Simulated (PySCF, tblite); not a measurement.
# C4H4O: deprotonation, NMR shifts

What do calculations give for the deprotonation, NMR shifts of C4H4O (`C#CC(C)=O`)?

Programs: tblite 0.8.0 and PySCF 2.14.0, with routines of our own; each step states its level. All values are computed. Atoms count from 0.

## 1. The starting structure

9 atoms, charge 0, multiplicity 1; geometry from: start built from the parent or by distance geometry.

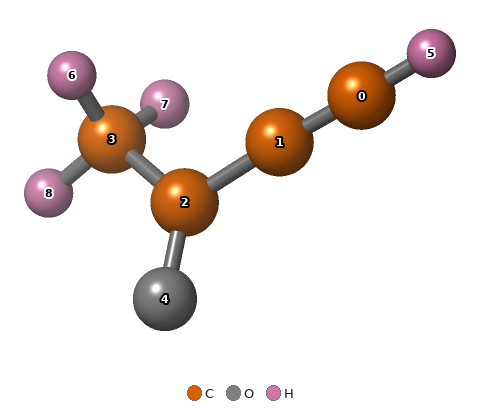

The starting geometry (carbon orange, oxygen grey, hydrogen pink).

## 2. Relaxing the molecule with GFN2-xTB

The job: settings as JSON, then the geometry in Å.

```
{"job": {"kind": "relax", "xc": "GFN2-xTB", "basis": "xTB"}, "charge": 0, "multiplicity": 1}
C      2.194500     0.630100    -0.134900
C      1.132800     0.065900     0.093600
C     -0.076400    -0.658600     0.399200
C     -1.341100     0.026000    -0.074600
O     -0.072600    -1.765000     0.999500
H      3.076200     1.133600    -0.370400
H     -1.471200     0.903700     0.579400
H     -1.185500     0.318300    -1.121100
H     -2.229600    -0.642000     0.006300
```

On the command line:

```bash
> OMP_NUM_THREADS=1 python redox_run.py task.json out
```

The driver reads the jobs from task.json and runs them one after another.

Log:

```text
step      E/eV     max force
  0    -396.42494    3.493
  1    -396.35966    6.040
  2    -396.54540    2.218
  3    -396.53901    2.130
  4    -396.57845    0.235
  5    -396.58262    0.170
  6    -396.58727    0.244
  7    -396.58869    0.147
  8    -396.58991    0.091
  9    -396.59044    0.069
 10    -396.59062    0.053
 11    -396.59072    0.041
 12    -396.59085    0.054
 13    -396.59097    0.051
 14    -396.59104    0.021
 15    -396.59107    0.018
 16    -396.59110    0.025
 17    -396.59113    0.030
 18    -396.59115    0.020
 19    -396.59117    0.019
 20    -396.59118    0.020
 21    -396.59121    0.031
 22    -396.59127    0.049
 23    -396.59136    0.056
 24    -396.59147    0.038
 25    -396.59156    0.029
 26    -396.59164    0.029
 27    -396.59175    0.055
 28    -396.59188    0.061
 29    -396.59200    0.039
 30    -396.59206    0.017
 31    -396.59210    0.021
 32    -396.59213    0.027
 33    -396.59216    0.024
 34    -396.59219    0.018
 35    -396.59221    0.016
 36    -396.59224    0.017
 37    -396.59226    0.017
 38    -396.59230    0.021
 39    -396.59234    0.033
 40    -396.59241    0.047
 41    -396.59252    0.058
 42    -396.59265    0.054
 43    -396.59277    0.042
 44    -396.59286    0.035
 45    -396.59293    0.032
 46    -396.59298    0.034
 47    -396.59301    0.020
 48    -396.59304    0.012
 49    -396.59305    0.010
```

The steps of the relaxation: (not every step is listed) (the energy doesn't fall at every step)

```csv
step,energy from step 0 (eV),largest force (eV/Å)
0,0.0000,3.4931
1,0.0653,6.0399
2,-0.1205,2.2182
3,-0.1141,2.1302
4,-0.1535,0.2349
5,-0.1577,0.1697
6,-0.1623,0.2436
7,-0.1637,0.1473
8,-0.1650,0.0908
11,-0.1658,0.0413
14,-0.1661,0.0214
17,-0.1662,0.0302
20,-0.1662,0.0198
23,-0.1664,0.0557
26,-0.1667,0.0295
29,-0.1671,0.0393
32,-0.1672,0.0266
35,-0.1673,0.0158
38,-0.1674,0.0214
41,-0.1676,0.0578
44,-0.1679,0.0350
45,-0.1680,0.0323
46,-0.1680,0.0337
47,-0.1681,0.0199
48,-0.1681,0.0124
49,-0.1681,0.0105
```

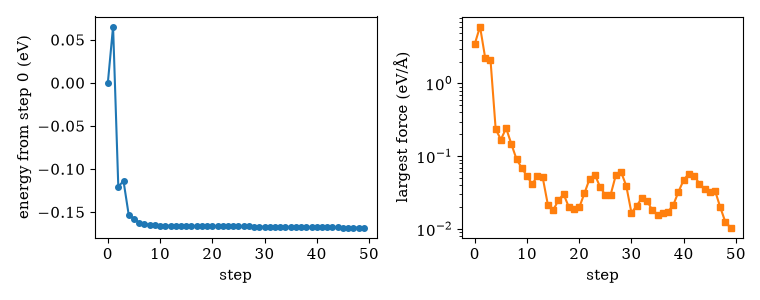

Energy and force, step by step.

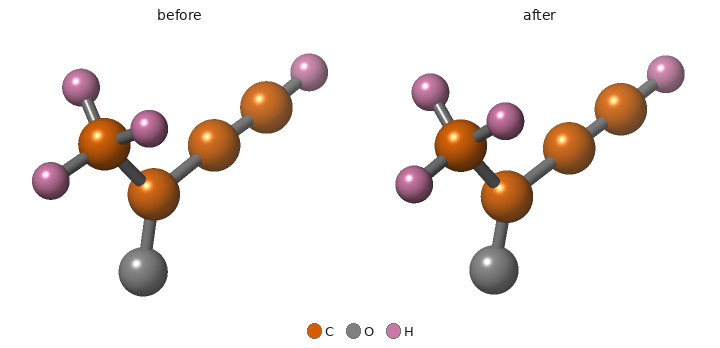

Before and after, at one scale.

Close pairs (by a distance rule), those that changed most:

```csv
bond,before (Å),after (Å),change (Å)
C2–O4,1.259,1.205,-0.053
C3–H8,1.115,1.087,-0.028
C0–C1,1.224,1.201,-0.023
C3–H6,1.102,1.089,-0.013
C3–H7,1.098,1.089,-0.009
C0–H5,1.042,1.051,+0.009
C2–C3,1.514,1.507,-0.007
C1–C2,1.442,1.443,+0.000
```

The next job starts from the end point, and lists it.

## 3. Harmonic vibrations with GFN2-xTB

The job: settings as JSON, then the geometry in Å.

```
{"job": {"kind": "ir", "xc": "GFN2-xTB", "basis": "xTB"}, "charge": 0, "multiplicity": 1}
C      2.152479     0.637085    -0.109619
C      1.133481     0.041874     0.112539
C     -0.073428    -0.701795     0.379346
C     -1.316986     0.025198    -0.064629
O     -0.067777    -1.789454     0.898727
H      3.037486     1.167129    -0.310719
H     -1.389517     0.977207     0.458889
H     -1.252640     0.234122    -1.131210
H     -2.195976    -0.579379     0.143556
```

Log:

```text
mode    cm-1     km/mol
  1     105.7      0.32
  2     146.4      2.11
  3     215.6      0.04
  4     410.3      5.41
  5     551.7      7.01
  6     555.3      0.46
  7     683.3     22.65
  8     687.9     17.38
  9     793.2      3.20
 10     983.7     19.40
 11     988.5     28.06
 12    1169.9    154.56
 13    1364.3     29.71
 14    1446.8     15.68
 15    1448.5     10.61
 16    1749.5    333.59
 17    2236.7     49.21
 18    3021.3      8.34
 19    3029.1      3.48
 20    3056.5     12.42
 21    3372.6      2.61
ZPE 167.578  H(298)-E 185.427  G(298)-E 92.012 kJ/mol  S 313.31 J/(mol K)
```

The strongest bands and the atoms that carry them (share of the mass-weighted mode):

```csv
cm⁻¹,km/mol,atoms
683,22.6,H5 71 %
688,17.4,"H5 75 %, C0 13 %"
984,19.4,"C3 25 %, H6 22 %, H8 17 %, C2 13 %"
988,28.1,"H7 31 %, C2 23 %, H6 21 %, C3 17 %"
1170,154.6,"C2 61 %, H8 17 %, C3 13 %"
1364,29.7,"H7 29 %, H6 29 %, H8 22 %, C3 20 %"
1750,333.6,"C2 61 %, O4 38 %"
2237,49.2,"C1 58 %, C0 33 %"
```

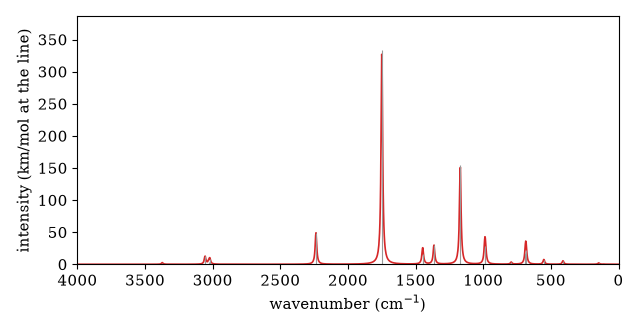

The infrared spectrum from these modes, unscaled. Lines are broadened to a width of 14 cm⁻¹ (Lorentzian).

## 4. Geometry optimisation at PBE0-D3(BJ)/ma-def2-SVP

The job, as its differences from that of step 3:

```diff
@@ -1,2 +1,2 @@
-{"job": {"kind": "ir", "xc": "GFN2-xTB", "basis": "xTB"}, "charge": 0, "multiplicity": 1}
+{"job": {"xc": "PBE0", "basis": "ma-def2-SVP", "d3": "d3bj", "grid": 1, "kind": "geom"}, "charge": 0, "multiplicity": 1}
 C      2.152479     0.637085    -0.109619
```

Log:

```text
step   0  E = -229.54434063  max force = 0.017445
step   1  E = -229.54600880  max force = 0.004137
step   2  E = -229.54605502  max force = 0.000532
step   3  E = -229.54605700  max force = 0.000517
step   4  E = -229.54606217  max force = 0.000275
optimisation converged
```

It took 14 s on 1 thread of Arm Neoverse V1, shared host.

Step by step:

```csv
step,energy from step 0 (eV),largest force component (eV/Å)
0,0.0000,0.8971
1,-0.0454,0.2127
2,-0.0467,0.0274
3,-0.0467,0.0266
4,-0.0468,0.0141
```

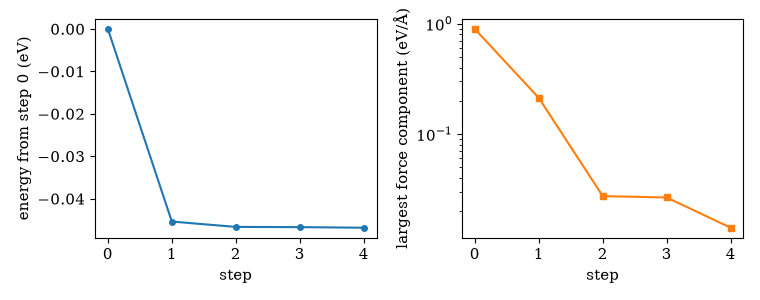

Energy and largest force along the relaxation.

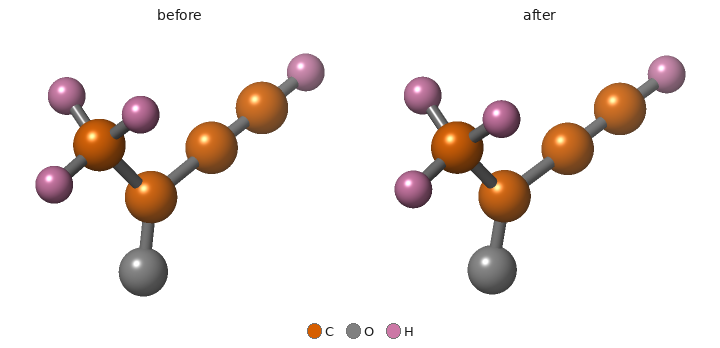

The geometry before (left) and after (right).

Distances of close pairs at the start and the end, largest changes first:

```csv
bond,before (Å),after (Å),change (Å)
C0–H5,1.051,1.075,+0.024
C1–C2,1.443,1.460,+0.017
C3–H7,1.089,1.101,+0.013
C3–H6,1.089,1.101,+0.012
C0–C1,1.201,1.213,+0.012
C3–H8,1.087,1.097,+0.010
C2–C3,1.507,1.503,-0.005
C2–O4,1.205,1.210,+0.004
```

The final coordinates are the input of the step that follows.

```csv
at the end point,value
"rotational constants (GHz, main isotopes)","10.305, 4.017, 2.943"
dipole moment (D),3.24
```

## 5. Harmonic vibrations (C₄H₄O): PBE0-D3(BJ)/ma-def2-SVP

The job: settings as JSON, then the geometry in Å.

```
{"job": {"xc": "PBE0", "basis": "ma-def2-SVP", "d3": "d3bj", "grid": 2, "kind": "hessian"}, "charge": 0, "multiplicity": 1}
C      2.189797     0.637065    -0.119047
C      1.163293     0.020967     0.074940
C     -0.079401    -0.709488     0.305343
C     -1.343195     0.038071    -0.014716
O     -0.065097    -1.844145     0.724197
H      3.109077     1.169595    -0.286303
H     -1.379914     0.981673     0.551243
H     -1.356368     0.303378    -1.083672
H     -2.212893    -0.585086     0.227631
```

Log:

```text
coarse grid: 7912 points
cycle   1  E = -229.3810545065  dE =  6.597e-01  |g| = 7.550e-01  |ddm| = 4.285e+00
cycle   2  E = -228.9587654849  dE =  4.223e-01  |g| = 1.625e+00  |ddm| = 4.309e+00
cycle   3  E = -229.4978364615  dE = -5.391e-01  |g| = 1.574e-01  |ddm| = 3.304e+00
cycle   4  E = -229.5037576213  dE = -5.921e-03  |g| = 5.406e-02  |ddm| = 3.292e-01
cycle   5  E = -229.5044105010  dE = -6.529e-04  |g| = 1.721e-02  |ddm| = 9.725e-02
cycle   6  E = -229.5044680271  dE = -5.753e-05  |g| = 8.759e-03  |ddm| = 2.409e-02
cycle   7  E = -229.5044869177  dE = -1.889e-05  |g| = 1.814e-03  |ddm| = 9.369e-03
cycle   8  E = -229.5044876409  dE = -7.233e-07  |g| = 4.044e-04  |ddm| = 3.626e-03
final grid: 77528 points
cycle   9  E = -229.5460589873  dE = -1.536e-06  |g| = 1.063e-02  |ddm| = 5.092e-02
cycle  10  E = -229.5459839736  dE =  7.501e-05  |g| = 2.209e-02  |ddm| = 3.729e-02
cycle  11  E = -229.5460819743  dE = -9.800e-05  |g| = 1.325e-03  |ddm| = 2.704e-02
cycle  12  E = -229.5460823851  dE = -4.108e-07  |g| = 1.431e-04  |ddm| = 1.814e-03
cycle  13  E = -229.5460823882  dE = -3.076e-09  |g| = 9.741e-05  |ddm| = 3.865e-04
cycle  14  E = -229.5460823902  dE = -2.027e-09  |g| = 3.998e-05  |ddm| = 1.239e-04
cycle  15  E = -229.5460823907  dE = -4.143e-10  |g| = 6.464e-06  |ddm| = 5.713e-05
cycle  16  E = -229.5460823907  dE = -1.381e-11  |g| = 1.054e-06  |ddm| = 1.246e-05
converged SCF energy = -229.5460823907

mode    cm-1
  1      94.7
  2     175.2
  3     244.2
  4     443.9
  5     602.4
  6     610.8
  7     695.5
  8     755.1
  9     766.8
 10     978.3
 11    1028.3
 12    1227.1
 13    1370.2
 14    1428.8
 15    1437.1
 16    1819.6
 17    2219.6
 18    3064.2
 19    3156.7
 20    3202.8
 21    3474.1
ZPE 172.235  H(298)-E 189.577  G(298)-E 97.151 kJ/mol  S 310.00 J/(mol K)
```

Wall time 1.8 min (1 thread of Arm Neoverse V1, shared host); peak memory 1.6 GiB.

Zero-point energy 172.24 kJ/mol (xTB gave 167.58).

## 6. Single point (C4H4O): wB97X-D3(BJ)/ma-def2-TZVP

Geometry: PBE0-D3(BJ)/ma-def2-SVP.

The job, as its differences from that of step 5:

```diff
@@ -1,2 +1,2 @@
-{"job": {"xc": "PBE0", "basis": "ma-def2-SVP", "d3": "d3bj", "grid": 2, "kind": "hessian"}, "charge": 0, "multiplicity": 1}
+{"job": {"kind": "sp", "xc": "wB97X", "basis": "ma-def2-TZVP", "d3": "d3bj", "grid": 2}, "charge": 0, "multiplicity": 1}
 C      2.189797     0.637065    -0.119047
```

Log:

```text
coarse grid: 7912 points
cycle   1  E = -230.0030746217  dE =  8.221e-01  |g| = 8.421e-01  |ddm| = 2.686e+00
cycle   2  E = -229.8709018211  dE =  1.322e-01  |g| = 1.270e+00  |ddm| = 2.432e+00
cycle   3  E = -230.1523500035  dE = -2.814e-01  |g| = 6.640e-02  |ddm| = 1.469e+00
cycle   4  E = -230.1533679583  dE = -1.018e-03  |g| = 4.022e-02  |ddm| = 1.588e-01
cycle   5  E = -230.1537412917  dE = -3.733e-04  |g| = 1.442e-02  |ddm| = 6.185e-02
cycle   6  E = -230.1537946598  dE = -5.337e-05  |g| = 5.858e-03  |ddm| = 2.849e-02
cycle   7  E = -230.1538075232  dE = -1.286e-05  |g| = 1.571e-03  |ddm| = 1.255e-02
cycle   8  E = -230.1538090011  dE = -1.478e-06  |g| = 4.329e-04  |ddm| = 6.768e-03
final grid: 77528 points
cycle   9  E = -230.1452936112  dE = -2.978e-05  |g| = 4.710e-03  |ddm| = 1.206e-01
cycle  10  E = -230.1452910991  dE =  2.512e-06  |g| = 6.126e-03  |ddm| = 1.109e-02
cycle  11  E = -230.1452973360  dE = -6.237e-06  |g| = 3.748e-04  |ddm| = 5.133e-03
cycle  12  E = -230.1452973570  dE = -2.096e-08  |g| = 2.123e-04  |ddm| = 6.187e-04
cycle  13  E = -230.1452973671  dE = -1.015e-08  |g| = 6.215e-05  |ddm| = 2.821e-04
cycle  14  E = -230.1452973682  dE = -1.040e-09  |g| = 1.629e-05  |ddm| = 9.060e-05
converged SCF energy = -230.1452973682
```

It took 7 s on 1 thread of Arm Neoverse V1, shared host; peak memory 0.64 GiB.

## 7. Geometry optimisation with GFN2-xTB

This step treats C4H3O−, `C#CC(=C)[O-]`.

The job: settings as JSON, then the geometry in Å.

```
{"job": {"kind": "relax", "xc": "GFN2-xTB", "basis": "xTB"}, "charge": -1, "multiplicity": 1}
C      2.206000     0.630900    -0.124300
C      1.152600     0.029600     0.051900
C     -0.062000    -0.717100     0.308500
C     -1.345700     0.052700    -0.035300
O     -0.068300    -1.848000     0.735500
H      3.098100     1.167900    -0.295100
H     -1.355900     0.309200    -1.094700
H     -2.201400    -0.576100     0.232700
```

Log:

```text
step      E/eV     max force
  0    -386.56698    5.850
  1    -386.80035    4.601
  2    -386.89492    4.326
  3    -387.05413    1.795
  4    -387.12700    0.968
  5    -387.23766    1.388
  6    -387.37481    2.209
  7    -387.44201    1.406
  8    -387.49414    0.577
  9    -387.51093    0.722
 10    -387.54199    0.540
 11    -387.55188    0.323
 12    -387.55785    0.262
 13    -387.56153    0.312
 14    -387.56516    0.262
 15    -387.56794    0.178
 16    -387.56999    0.173
 17    -387.57144    0.181
 18    -387.57289    0.206
 19    -387.57461    0.196
 20    -387.57662    0.147
 21    -387.57901    0.110
 22    -387.58042    0.139
 23    -387.58302    0.189
 24    -387.58532    0.173
 25    -387.58660    0.094
 26    -387.58708    0.059
 27    -387.58730    0.061
 28    -387.58752    0.065
 29    -387.58775    0.047
 30    -387.58792    0.032
 31    -387.58800    0.025
 32    -387.58805    0.021
 33    -387.58808    0.011
 34    -387.58809    0.009
```

Along the way: (not every step is listed)

```csv
step,energy from step 0 (eV),largest force (eV/Å)
0,0.0000,5.8497
1,-0.2334,4.6007
2,-0.3279,4.3260
3,-0.4871,1.7949
4,-0.5600,0.9676
5,-0.6707,1.3878
6,-0.8078,2.2085
7,-0.8750,1.4064
8,-0.9272,0.5770
10,-0.9750,0.5398
12,-0.9909,0.2618
14,-0.9982,0.2618
16,-1.0030,0.1731
18,-1.0059,0.2058
20,-1.0096,0.1467
22,-1.0134,0.1390
24,-1.0183,0.1729
26,-1.0201,0.0594
28,-1.0205,0.0646
29,-1.0208,0.0472
30,-1.0209,0.0318
31,-1.0210,0.0248
32,-1.0211,0.0213
33,-1.0211,0.0110
34,-1.0211,0.0088
```

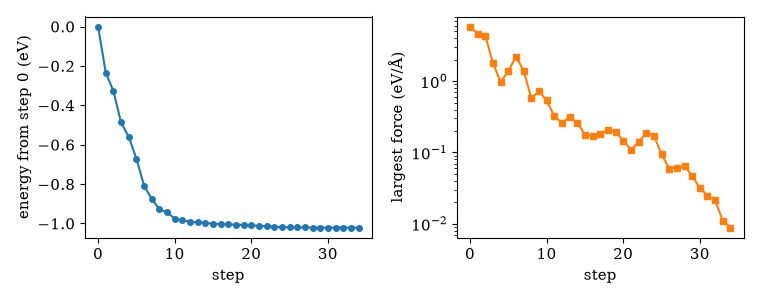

Energy and largest force along the relaxation.

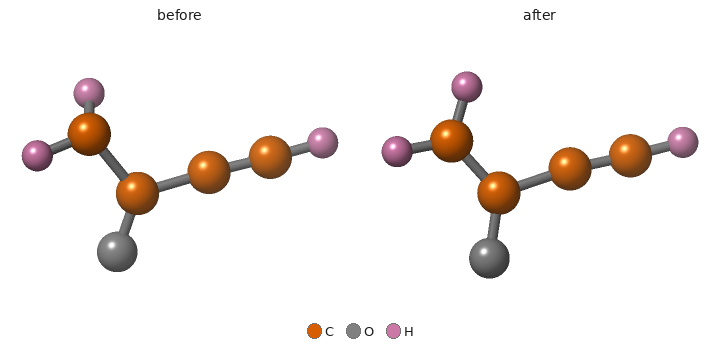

The geometry before (left) and after (right).

Distances of close pairs at the start and the end, largest changes first:

```csv
bond,before (Å),after (Å),change (Å)
C2–C3,1.536,1.364,-0.172
C2–O4,1.209,1.270,+0.061
C0–C1,1.226,1.203,-0.022
C1–C2,1.449,1.465,+0.016
C3–H7,1.095,1.081,-0.014
C3–H6,1.090,1.082,-0.008
C0–H5,1.055,1.055,-0.000
```

The final coordinates are the input of the step that follows.

## 8. Infrared spectrum with GFN2-xTB

The job: settings as JSON, then the geometry in Å.

```
{"job": {"kind": "ir", "xc": "GFN2-xTB", "basis": "xTB"}, "charge": -1, "multiplicity": 1}
C      2.136258     0.595773    -0.180318
C      1.080266     0.050804     0.008710
C     -0.119464    -0.729919     0.319799
C     -1.268696    -0.207633    -0.196377
O      0.041822    -1.779041     1.016609
H      3.043135     1.101074    -0.366739
H     -1.264205     0.704115    -0.778760
H     -2.225789    -0.685992    -0.043681
```

Log:

```text
mode    cm-1     km/mol
  1     136.8      2.20
  2     193.5      2.99
  3     418.2     13.02
  4     510.0     13.77
  5     520.1      3.87
  6     567.4     49.44
  7     648.4     20.22
  8     652.8      4.64
  9     688.2      6.58
 10     784.7      5.65
 11    1020.4      9.56
 12    1245.7    100.35
 13    1437.9    102.38
 14    1654.5    386.54
 15    2207.8     47.42
 16    3019.1    130.06
 17    3045.2    210.59
 18    3294.1     61.33
ZPE 131.857  H(298)-E 148.759  G(298)-E 57.950 kJ/mol  S 304.57 J/(mol K)
```

The strongest bands and the atoms that carry them (share of the mass-weighted mode):

```csv
cm⁻¹,km/mol,atoms
567,49.4,"H6 35 %, H5 24 %, H7 19 %, C3 16 %"
1246,100.3,"C2 49 %, H7 17 %, O4 17 %, C3 14 %"
1438,102.4,"H6 42 %, H7 32 %, C2 10 %"
1654,386.5,"C2 60 %, C3 23 %, O4 12 %"
2208,47.4,"C1 57 %, C0 34 %"
3019,130.1,H6 90 %
3045,210.6,H7 89 %
3294,61.3,"H5 87 %, C0 13 %"
```

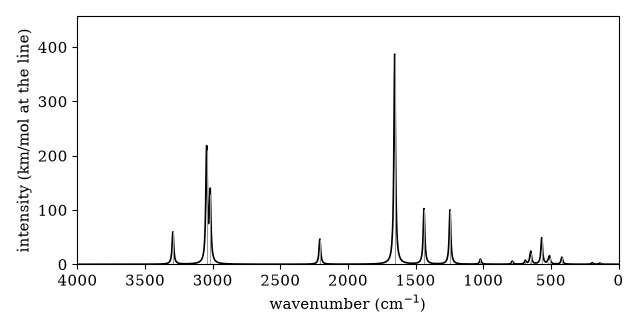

The infrared spectrum from these modes, unscaled. Lines are broadened to a width of 14 cm⁻¹ (Lorentzian).

## 9. Relaxing the molecule at PBE0-D3(BJ)/ma-def2-SVP

This step treats C₄H₃O−, `C#CC(=C)[O-]`.

The job, as its differences from that of step 8:

```diff
@@ -1,2 +1,2 @@
-{"job": {"kind": "ir", "xc": "GFN2-xTB", "basis": "xTB"}, "charge": -1, "multiplicity": 1}
+{"job": {"xc": "PBE0", "basis": "ma-def2-SVP", "d3": "d3bj", "grid": 1, "kind": "geom"}, "charge": -1, "multiplicity": 1}
 C      2.136258     0.595773    -0.180318
```

Log:

```text
step   0  E = -228.96274409  max force = 0.018872
step   1  E = -228.96481950  max force = 0.003394
step   2  E = -228.96484632  max force = 0.000742
step   3  E = -228.96484914  max force = 0.000319
optimisation converged
```

It took 9.8 s on 1 thread of Arm Neoverse V1, shared host.

Relaxation path:

```csv
step,energy from step 0 (eV),largest force component (eV/Å)
0,0.0000,0.9704
1,-0.0565,0.1745
2,-0.0572,0.0382
3,-0.0573,0.0164
```

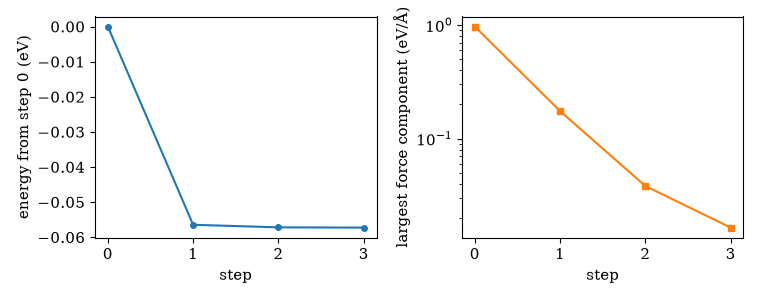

Energy and force, step by step.

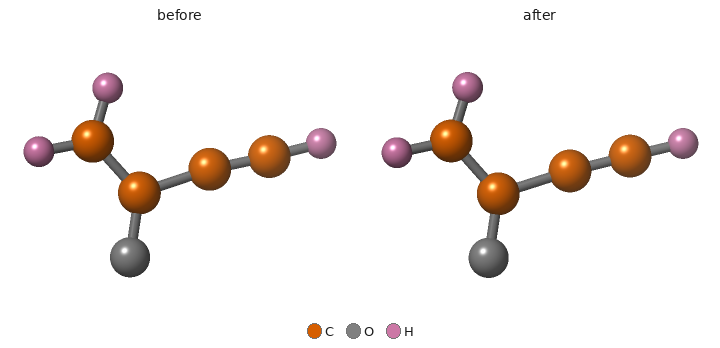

Before and after, at one scale.

Distances of close pairs at the start and the end, largest changes first:

```csv
bond,before (Å),after (Å),change (Å)
C2–C3,1.364,1.387,+0.023
C1–C2,1.465,1.484,+0.019
C0–H5,1.055,1.073,+0.018
C0–C1,1.203,1.221,+0.018
C3–H7,1.081,1.094,+0.014
C3–H6,1.082,1.093,+0.011
C2–O4,1.270,1.264,-0.006
```

The final coordinates are the input of the step that follows.

```csv
at the end point,value
point group (found at 0.08 Å tolerance),Cs
"rotational constants (GHz, main isotopes)","10.929, 4.203, 3.035"
```

[end of part 1 of 3]
